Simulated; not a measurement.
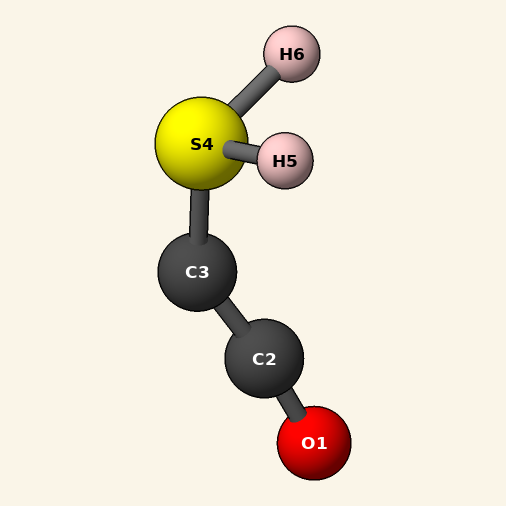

The questions are on Mulliken charges. Computed geometry: PBE-D4/def2-SVP optimisation. No frequency run is at hand to confirm it as a minimum. Method: RKS PBE-D4/def2-SVP.

List the Mulliken charges.

```json
{"atom": "O1", "value (e)": "−0.09"}
{"atom": "C2", "value (e)": "0.11"}
{"atom": "C3", "value (e)": "−0.43"}
{"atom": "S4", "value (e)": "0.28"}
{"atom": "H5", "value (e)": "0.06"}
{"atom": "H6", "value (e)": "0.06"}
```

Mulliken values depend strongly on the basis set and can even reverse the polarity of a bond.

The run behind this (6 atoms in its input) took 6 s of wall time on 2 threads of Intel Xeon 6975P-C. The host was shared, and the program was a development build.
